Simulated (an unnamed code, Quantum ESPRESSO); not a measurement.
# Mode couplings of Ru (P6_3/mmc) in a second program, part 2 of 4

Each step names its level of theory.

So far. Step 2 (Relaxing tightly for phonons): The largest force is now zero by symmetry and the largest stress component 0.0011 GPa. Step 3 (Second program, ground state): With these potentials, mesh and smearing the cell is at -0.33 GPa. The relaxed cell has a = 2.720, c = 4.297 Å (conventional setting).

**4. Phonons and couplings with ph.x: Fermi–Dirac smearing of 0.1 eV**

Level of this step: DFT PBE, scalar-relativistic, plane waves, GBRV ultrasoft pseudopotentials (Quantum ESPRESSO).

ph.x gives each mode's frequency and linewidth; λ of a mode follows from Gaussian double-delta sums over the k mesh, here at four widths.

ph.in reads:

```
phonons and couplings
 &inputph
    prefix='x',
    outdir='./tmp',
    tr2_ph=1.0d-15,
    fildyn='x.dyn',
    fildvscf='dvscf',
    ldisp=.true.,
    nq1=3,
    nq2=3,
    nq3=2,
    electron_phonon='simple',
    el_ph_ngauss=0,
    el_ph_sigma=0.00734986,
    el_ph_nsigma=4,
    alpha_mix(1)=0.5,
    amass(1)=101.07,
 /
```

Started as:

```sh
$ OMP_NUM_THREADS=1 mpirun -n 4 ph.x -nk 4 -in ph.in > ph.x.log
```

The log of the run:

```text
[banner, memory and clock lines left out]
Program PHONON v.7.5

     ./tmp/x.save/

     IMPORTANT: XC functional enforced from input :
     Exchange-correlation= PBE
                           (   1   4   3   4   0   0   0)
     Any further DFT definition will be discarded
     Please, verify this is what you really want

     G-vector sticks info

     Check: negative core charge=   -0.000001

     negative rho (up, down):  1.483E-01 0.000E+00
     Reading collected, re-writing distributed wavefunctions in ./tmp/

     Dynamical matrices for ( 3, 3, 2)  uniform grid of q-points
     (   6 q-points):
       N         xq(1)         xq(2)         xq(3)
       1   0.000000000   0.000000000   0.000000000
       2   0.000000000   0.000000000  -0.316490400
       3   0.000000000   0.384900179   0.000000000
       4   0.000000000   0.384900179  -0.316490400
       5   0.333333333   0.577350269   0.000000000
       6   0.333333333   0.577350269  -0.316490400

     Number and degeneracy of irreps per q-point
       N         xq(1)         xq(2)         xq(3)   N irreps
       1   0.000000000   0.000000000   0.000000000       4
        1   2   1   2
       2   0.000000000   0.000000000  -0.316490400       2
        2   4
       3   0.000000000   0.384900179   0.000000000       6
     No degeneracy
       4   0.000000000   0.384900179  -0.316490400       6
     No degeneracy
       5   0.333333333   0.577350269   0.000000000       4
        1   1   2   2
       6   0.333333333   0.577350269  -0.316490400       3
        2   2   2

     Saving dvscf to file. Distribute only q points, not irreducible representations.

     Calculation of q =    0.0000000   0.0000000   0.0000000

     phonons and couplings

     bravais-lattice index     =            4
     lattice parameter (alat)  =       5.1393  a.u.
     unit-cell volume          =     185.7187 (a.u.)^3
     number of atoms/cell      =            2
     number of atomic types    =            1
     kinetic-energy cut-off    =      45.0000  Ry
     charge density cut-off    =     360.0000  Ry
     convergence threshold     =      1.0E-15
     beta                      =       0.5000
     number of iterations used =            4
     Exchange-correlation= PBE
                           (   1   4   3   4   0   0   0)

     celldm(1)=    5.13931  celldm(2)=    0.00000  celldm(3)=    1.57983
     celldm(4)=    0.00000  celldm(5)=    0.00000  celldm(6)=    0.00000

     crystal axes: (cart. coord. in units of alat)
               a(1) = (  1.0000  0.0000  0.0000 )
               a(2) = ( -0.5000  0.8660  0.0000 )
               a(3) = (  0.0000  0.0000  1.5798 )

     reciprocal axes: (cart. coord. in units 2 pi/alat)
               b(1) = (  1.0000  0.5774 -0.0000 )
               b(2) = (  0.0000  1.1547  0.0000 )
               b(3) = (  0.0000 -0.0000  0.6330 )

     Atoms inside the unit cell:

     Cartesian axes

     site n.  atom      mass           positions (alat units)
        1  Ru    101.0700   tau(    1) = (   -0.00000    0.57735    0.39496  )
        2  Ru    101.0700   tau(    2) = (    0.50000    0.28868    1.18487  )

     Computing dynamical matrix for
                    q = (   0.0000000   0.0000000   0.0000000 )

     25 Sym.Ops. (with q -> -q+G )

     G cutoff =  240.8536  (  21433 G-vectors)     FFT grid: ( 32, 32, 50)
     G cutoff =  120.4268  (   7535 G-vectors)  smooth grid: ( 24, 24, 36)

     number of k points=    95  Fermi-Dirac smearing, width (Ry)=  0.0073

     PseudoPot. # 1 for Ru read from file:
     ./pseudo/Ru.upf
     Pseudo is Ultrasoft + core correction, Zval = 16.0
     Using radial grid of  967 points,  6 beta functions with:
                l(1) =   0
                l(2) =   0
                l(3) =   1
                l(4) =   1
                l(5) =   2
                l(6) =   2
     Q(r) pseudized with  8 coefficients,  rinner =    1.300   1.300   1.300
                                                       1.300   1.300

     Mode symmetry, D_6h(6/mmm) point group:

     Atomic displacements:
     There are    4 irreducible representations

     Representation     1      1 modes -  To be done

     Representation     2      2 modes -  To be done

     Representation     3      1 modes -  To be done

     Representation     4      2 modes -  To be done

     Alpha used in Ewald sum =   2.8000

     negative rho (up, down):  1.483E-01 0.000E+00

     Representation #   1 mode #   1

     Self-consistent Calculation

     Pert. #  1: Fermi energy shift (Ry) =     0.0000E+00     0.0000E+00

      thresh= 1.000E-02 alpha_mix =  0.500 |ddv_scf|^2 =  9.286E-04

     Pert. #  1: Fermi energy shift (Ry) =     5.7824E-19     0.0000E+00

      thresh= 3.047E-03 alpha_mix =  0.500 |ddv_scf|^2 =  4.022E-04

     Pert. #  1: Fermi energy shift (Ry) =     0.0000E+00     0.0000E+00

      thresh= 2.005E-03 alpha_mix =  0.500 |ddv_scf|^2 =  1.222E-07

     Pert. #  1: Fermi energy shift (Ry) =     1.8070E-20     0.0000E+00

      thresh= 3.496E-05 alpha_mix =  0.500 |ddv_scf|^2 =  3.090E-09

     Pert. #  1: Fermi energy shift (Ry) =     1.8070E-20     0.0000E+00

      thresh= 5.558E-06 alpha_mix =  0.500 |ddv_scf|^2 =  9.522E-11

     Pert. #  1: Fermi energy shift (Ry) =    -1.8070E-20     0.0000E+00

      thresh= 9.758E-07 alpha_mix =  0.500 |ddv_scf|^2 =  9.758E-13

     Pert. #  1: Fermi energy shift (Ry) =     1.8070E-20     0.0000E+00

      thresh= 9.878E-08 alpha_mix =  0.500 |ddv_scf|^2 =  4.124E-15

     Pert. #  1: Fermi energy shift (Ry) =    -1.8070E-20     0.0000E+00

      thresh= 6.422E-09 alpha_mix =  0.500 |ddv_scf|^2 =  6.667E-16

     End of self-consistent calculation

     Convergence has been achieved

     Representation #   2 modes #   2   3

     Self-consistent Calculation

     Pert. #  1: Fermi energy shift (Ry) =     2.8912E-19     0.0000E+00
     Pert. #  2: Fermi energy shift (Ry) =     3.6140E-19     7.1746E-43

      thresh= 1.000E-02 alpha_mix =  0.500 |ddv_scf|^2 =  7.340E-06

     Pert. #  1: Fermi energy shift (Ry) =     0.0000E+00    -2.3915E-43
     Pert. #  2: Fermi energy shift (Ry) =     9.3964E-19     0.0000E+00

      thresh= 2.709E-04 alpha_mix =  0.500 |ddv_scf|^2 =  1.668E-07

     Pert. #  1: Fermi energy shift (Ry) =    -3.6140E-19    -1.9132E-42
     Pert. #  2: Fermi energy shift (Ry) =     5.7824E-19     4.7831E-43

      thresh= 4.084E-05 alpha_mix =  0.500 |ddv_scf|^2 =  3.427E-09

     Pert. #  1: Fermi energy shift (Ry) =    -7.2280E-20     4.7831E-43
     Pert. #  2: Fermi energy shift (Ry) =     1.4456E-19     0.0000E+00

      thresh= 5.854E-06 alpha_mix =  0.500 |ddv_scf|^2 =  5.377E-11

[...]
number of electrons       =        32.00
     number of Kohn-Sham states=           26
     kinetic-energy cutoff     =      45.0000  Ry
     charge density cutoff     =     360.0000  Ry
     Exchange-correlation= PBE
                           (   1   4   3   4   0   0   0)

     celldm(1)=   5.139314  celldm(2)=   0.000000  celldm(3)=   1.579827
     celldm(4)=   0.000000  celldm(5)=   0.000000  celldm(6)=   0.000000

     crystal axes: (cart. coord. in units of alat)
               a(1) = (   1.000000   0.000000   0.000000 )
               a(2) = (  -0.500000   0.866025   0.000000 )
               a(3) = (   0.000000   0.000000   1.579827 )

     reciprocal axes: (cart. coord. in units 2 pi/alat)
               b(1) = (  1.000000  0.577350 -0.000000 )
               b(2) = (  0.000000  1.154701  0.000000 )
               b(3) = (  0.000000 -0.000000  0.632981 )

     PseudoPot. # 1 for Ru read from file:
     ./pseudo/Ru.upf
     Pseudo is Ultrasoft + core correction, Zval = 16.0
     Using radial grid of  967 points,  6 beta functions with:
[...]
l(5) =   2
                l(6) =   2
     Q(r) pseudized with  8 coefficients,  rinner =    1.300   1.300   1.300
                                                       1.300   1.300

     atomic species   valence    mass     pseudopotential
     Ru               16.00   101.07000     Ru( 1.00)

     24 Sym. Ops., with inversion, found

   Cartesian axes

     site n.     atom                  positions (alat units)
         1        Ru     tau(   1) = (  -0.0000000   0.5773503   0.3949567  )
         2        Ru     tau(   2) = (   0.5000000   0.2886751   1.1848701  )

     number of k points=   310  Fermi-Dirac smearing, width (Ry)=  0.0073

     Number of k-points >= 100: set verbosity='high' to print them.

     Dense  grid:    21433 G-vectors     FFT dimensions: (  32,  32,  50)

     Smooth grid:     7535 G-vectors     FFT dimensions: (  24,  24,  36)

     Check: negative core charge=   -0.000001

     The potential is recalculated from file :
     ./tmp/_ph0/x.q_6/x.save/charge-density

     negative rho (up, down):  1.483E-01 0.000E+00
     Starting wfcs are   26 atomic wfcs

     Band Structure Calculation
     Davidson diagonalization with overlap

     ethr =  3.13E-11,  avg # of iterations = 12.2

     End of band structure calculation

     Number of k-points >= 100: set verbosity='high' to print the bands.

     the Fermi energy is    23.3953 ev

     Writing config to output data dir ./tmp/_ph0/x.q_6/x.save/ :
     XML data file

     phonons and couplings

     bravais-lattice index     =            4
     lattice parameter (alat)  =       5.1393  a.u.
     unit-cell volume          =     185.7187 (a.u.)^3
     number of atoms/cell      =            2
     number of atomic types    =            1
     kinetic-energy cut-off    =      45.0000  Ry
     charge density cut-off    =     360.0000  Ry
     convergence threshold     =      1.0E-15
     beta                      =       0.5000
     number of iterations used =            4
     Exchange-correlation= PBE
                           (   1   4   3   4   0   0   0)

     celldm(1)=    5.13931  celldm(2)=    0.00000  celldm(3)=    1.57983
     celldm(4)=    0.00000  celldm(5)=    0.00000  celldm(6)=    0.00000

     crystal axes: (cart. coord. in units of alat)
               a(1) = (  1.0000  0.0000  0.0000 )
               a(2) = ( -0.5000  0.8660  0.0000 )
               a(3) = (  0.0000  0.0000  1.5798 )

     reciprocal axes: (cart. coord. in units 2 pi/alat)
               b(1) = (  1.0000  0.5774 -0.0000 )
               b(2) = (  0.0000  1.1547  0.0000 )
               b(3) = (  0.0000 -0.0000  0.6330 )

     Atoms inside the unit cell:

     Cartesian axes

     site n.  atom      mass           positions (alat units)
        1  Ru    101.0700   tau(    1) = (   -0.00000    0.57735    0.39496  )
        2  Ru    101.0700   tau(    2) = (    0.50000    0.28868    1.18487  )

     Computing dynamical matrix for
                    q = (   0.3333333   0.5773503  -0.3164904 )

     12 Sym.Ops. (no q -> -q+G )

     G cutoff =  240.8536  (  21433 G-vectors)     FFT grid: ( 32, 32, 50)
     G cutoff =  120.4268  (   7535 G-vectors)  smooth grid: ( 24, 24, 36)

     number of k points=   310  Fermi-Dirac smearing, width (Ry)=  0.0073

     PseudoPot. # 1 for Ru read from file:
     ./pseudo/Ru.upf
     Pseudo is Ultrasoft + core correction, Zval = 16.0
     Using radial grid of  967 points,  6 beta functions with:
                l(1) =   0
                l(2) =   0
                l(3) =   1
                l(4) =   1
                l(5) =   2
                l(6) =   2
     Q(r) pseudized with  8 coefficients,  rinner =    1.300   1.300   1.300
                                                       1.300   1.300

     Atomic displacements:
     There are    3 irreducible representations

     Representation     1      2 modes -  To be done

     Representation     2      2 modes -  To be done

     Representation     3      2 modes -  To be done

     Alpha used in Ewald sum =   2.8000

     negative rho (up, down):  1.483E-01 0.000E+00

     Representation #   1 modes #   1   2

     Self-consistent Calculation

[...]
End of self-consistent calculation

     Convergence has been achieved

     Representation #   2 modes #   3   4

     Self-consistent Calculation

[...]
End of self-consistent calculation

     Convergence has been achieved

     Representation #   3 modes #   5   6

     Self-consistent Calculation

      thresh= 1.000E-02 alpha_mix =  0.500 |ddv_scf|^2 =  6.196E-05

      thresh= 7.872E-04 alpha_mix =  0.500 |ddv_scf|^2 =  7.869E-06

      thresh= 2.805E-04 alpha_mix =  0.500 |ddv_scf|^2 =  1.856E-08

      thresh= 1.362E-05 alpha_mix =  0.500 |ddv_scf|^2 =  1.207E-09

      thresh= 3.474E-06 alpha_mix =  0.500 |ddv_scf|^2 =  8.217E-12

      thresh= 2.866E-07 alpha_mix =  0.500 |ddv_scf|^2 =  4.749E-13

      thresh= 6.891E-08 alpha_mix =  0.500 |ddv_scf|^2 =  1.641E-14

      thresh= 1.281E-08 alpha_mix =  0.500 |ddv_scf|^2 =  6.123E-16

     End of self-consistent calculation

     Convergence has been achieved

     Number of q in the star =    2
     List of q in the star:
          1   0.333333333   0.577350269  -0.316490400
          2  -0.333333333  -0.577350269   0.316490400

     Diagonalizing the dynamical matrix

     q = (    0.333333333   0.577350269  -0.316490400 )

 **************************************************************************
     freq (    1) =       5.144064 [THz] =     171.587492 [cm-1]
     freq (    2) =       5.144064 [THz] =     171.587492 [cm-1]
     freq (    3) =       6.966638 [THz] =     232.382016 [cm-1]
     freq (    4) =       6.966638 [THz] =     232.382016 [cm-1]
     freq (    5) =       6.990745 [THz] =     233.186169 [cm-1]
     freq (    6) =       6.990745 [THz] =     233.186169 [cm-1]
 **************************************************************************

     Gaussian Broadening:   0.007 Ry, ngauss=   0
     DOS = 11.543512 states/spin/Ry/Unit Cell at Ef= 23.401432 eV
     double delta at Ef =220.033324
[...]
Gaussian Broadening:   0.015 Ry, ngauss=   0
     DOS = 10.000591 states/spin/Ry/Unit Cell at Ef= 23.397113 eV
     double delta at Ef =216.763891
[...]
Gaussian Broadening:   0.022 Ry, ngauss=   0
     DOS = 10.194900 states/spin/Ry/Unit Cell at Ef= 23.393112 eV
     double delta at Ef =237.186855
[...]
lambda(    5)=  0.0612   gamma=   29.14 GHz
     lambda(    6)=  0.0612   gamma=   29.14 GHz

     Gaussian Broadening:   0.029 Ry, ngauss=   0
     DOS = 10.843348 states/spin/Ry/Unit Cell at Ef= 23.389566 eV
     double delta at Ef =265.884059
     lambda(    1)=  0.1099   gamma=   30.12 GHz
     lambda(    2)=  0.1099   gamma=   30.12 GHz
     lambda(    3)=  0.0809   gamma=   40.67 GHz
     lambda(    4)=  0.0809   gamma=   40.67 GHz
     lambda(    5)=  0.0662   gamma=   33.49 GHz
     lambda(    6)=  0.0662   gamma=   33.49 GHz
```

This step gave:

```yaml
highest_frequency_solved_or_plainly_interpolated: 255.8 cm⁻¹
omega_log_against_width: 24.3, 23.99, 23.9, 23.84 meV, at widths 0.1 to 0.4 eV
```

As ph.x prints them, no sum rule imposed; at the zone centre the sum is no linewidth. Double-delta sums:

| q1 | q2 | q3 | star | mode | omega (meV) | lambda_q, sigma 0.1 eV | lambda_q, sigma 0.2 eV | lambda_q, sigma 0.3 eV | lambda_q, sigma 0.4 eV | half width at sigma 0.2 (meV) |
| --- | --- | --- | --- | --- | --- | --- | --- | --- | --- | --- |
| 0 | 0 | 0 | 1 | 1 | 0.2026 | 0 | 0 | 0 | 0 | 0 |
| 0 | 0 | 0 | 1 | 2 | 0.2026 | 0 | 0 | 0 | 0 | 0 |
| 0 | 0 | 0 | 1 | 3 | 0.4847 | 0 | 0 | 0 | 0 | 0 |
| 0 | 0 | 0 | 1 | 4 | 23.89 | 0.6025 | 0.3101 | 0.2005 | 0.1444 | 0.4086 |
| 0 | 0 | 0 | 1 | 5 | 23.89 | 0.6025 | 0.3101 | 0.2005 | 0.1444 | 0.4086 |
| 0 | 0 | 0 | 1 | 6 | 31.4 | 0.0993 | 0.0481 | 0.0418 | 0.045 | 0.1096 |
| 0 | 0 | 0.5 | 1 | 1 | 16.91 | 0.0237 | 0.0213 | 0.0278 | 0.0345 | 0.01406 |
| 0 | 0 | 0.5 | 1 | 2 | 16.91 | 0.0237 | 0.0213 | 0.0278 | 0.0345 | 0.01406 |
| 0 | 0 | 0.5 | 1 | 3 | 16.91 | 0.0237 | 0.0213 | 0.0278 | 0.0345 | 0.01406 |
| 0 | 0 | 0.5 | 1 | 4 | 16.91 | 0.0237 | 0.0213 | 0.0278 | 0.0345 | 0.01406 |
| 0 | 0 | 0.5 | 1 | 5 | 25.77 | 0.0525 | 0.0577 | 0.0581 | 0.0536 | 0.08859 |
| 0 | 0 | 0.5 | 1 | 6 | 25.77 | 0.0525 | 0.0577 | 0.0581 | 0.0536 | 0.08859 |
| 0 | 0.3333 | 0 | 6 | 1 | 16.63 | 0.1212 | 0.0813 | 0.0736 | 0.0725 | 0.05194 |
| 0 | 0.3333 | 0 | 6 | 2 | 18.65 | 0.0461 | 0.047 | 0.0534 | 0.057 | 0.03772 |
| 0 | 0.3333 | 0 | 6 | 3 | 25.51 | 0.0381 | 0.0845 | 0.1204 | 0.1354 | 0.1269 |
| 0 | 0.3333 | 0 | 6 | 4 | 26.85 | 0.1024 | 0.0681 | 0.0655 | 0.0666 | 0.1133 |
| 0 | 0.3333 | 0 | 6 | 5 | 26.88 | 0.0203 | 0.0224 | 0.0288 | 0.0362 | 0.03739 |
| 0 | 0.3333 | 0 | 6 | 6 | 29 | 0.1764 | 0.1158 | 0.1044 | 0.0982 | 0.2248 |
| 0 | 0.3333 | 0.5 | 6 | 1 | 20.32 | 0.1218 | 0.0849 | 0.0944 | 0.1006 | 0.08089 |
| 0 | 0.3333 | 0.5 | 6 | 2 | 20.32 | 0.1218 | 0.0849 | 0.0944 | 0.1006 | 0.08089 |
| 0 | 0.3333 | 0.5 | 6 | 3 | 22.92 | 0.0635 | 0.0423 | 0.0436 | 0.0469 | 0.05128 |
| 0 | 0.3333 | 0.5 | 6 | 4 | 22.92 | 0.0635 | 0.0423 | 0.0436 | 0.0469 | 0.05128 |
| 0 | 0.3333 | 0.5 | 6 | 5 | 31.68 | 0.047 | 0.0319 | 0.0381 | 0.0417 | 0.0739 |
| 0 | 0.3333 | 0.5 | 6 | 6 | 31.68 | 0.047 | 0.0319 | 0.0381 | 0.0417 | 0.0739 |
| 0.3333 | 0.3333 | 0 | 2 | 1 | 21.65 | 0.0086 | 0.0533 | 0.0917 | 0.1257 | 0.05761 |
| 0.3333 | 0.3333 | 0 | 2 | 2 | 21.65 | 0.0086 | 0.0533 | 0.0917 | 0.1257 | 0.05761 |
| 0.3333 | 0.3333 | 0 | 2 | 3 | 25.33 | 0.2591 | 0.1558 | 0.1369 | 0.1287 | 0.2309 |
| 0.3333 | 0.3333 | 0 | 2 | 4 | 25.33 | 0.2591 | 0.1558 | 0.1369 | 0.1287 | 0.2309 |
| 0.3333 | 0.3333 | 0 | 2 | 5 | 25.61 | 8.00e-4 | 0.0239 | 0.0691 | 0.0967 | 0.03623 |
| 0.3333 | 0.3333 | 0 | 2 | 6 | 31.71 | 0.3399 | 0.1601 | 0.1076 | 0.085 | 0.3718 |
| 0.3333 | 0.3333 | 0.5 | 2 | 1 | 21.27 | 0.0947 | 0.1312 | 0.1197 | 0.1099 | 0.1371 |
| 0.3333 | 0.3333 | 0.5 | 2 | 2 | 21.27 | 0.0947 | 0.1312 | 0.1197 | 0.1099 | 0.1371 |
| 0.3333 | 0.3333 | 0.5 | 2 | 3 | 28.81 | 0.0623 | 0.0642 | 0.0733 | 0.0809 | 0.1231 |
| 0.3333 | 0.3333 | 0.5 | 2 | 4 | 28.81 | 0.0623 | 0.0642 | 0.0733 | 0.0809 | 0.1231 |
| 0.3333 | 0.3333 | 0.5 | 2 | 5 | 28.91 | 0.071 | 0.0598 | 0.0612 | 0.0662 | 0.1154 |
| 0.3333 | 0.3333 | 0.5 | 2 | 6 | 28.91 | 0.071 | 0.0598 | 0.0612 | 0.0662 | 0.1154 |

Mean over the q mesh without its centre; few wavevectors enter, so none of the widths can be taken as converged. The coupling constant λ, lambda by Gaussian width:

| Gaussian width (eV) | coupling constant λ, lambda |
| --- | --- |
| 0.100 | 0.510 |
| 0.200 | 0.403 |
| 0.300 | 0.429 |
| 0.400 | 0.454 |

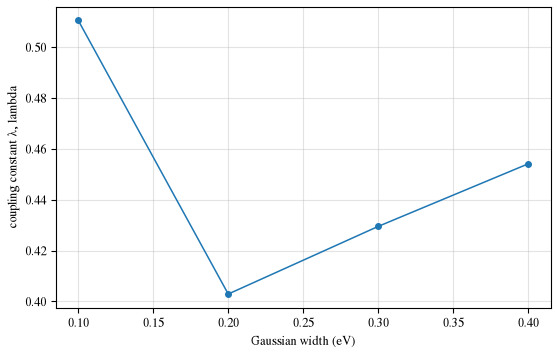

Coupling constant λ, lambda, plotted against Gaussian width.

λ runs from 0.510 at 0.1 eV to 0.454 at 0.4 eV.

[end of part 2 of 4]

[Logs are printed without paths, hosts, clocks, repeated set-up lines and the standing remarks that a program may print on its own settings, such as how far it seeks lower states.]

[Hosts, paths, dates, database ids (printed as entryN), source tags and the programs' standing remarks are cut or masked in the printed files.]
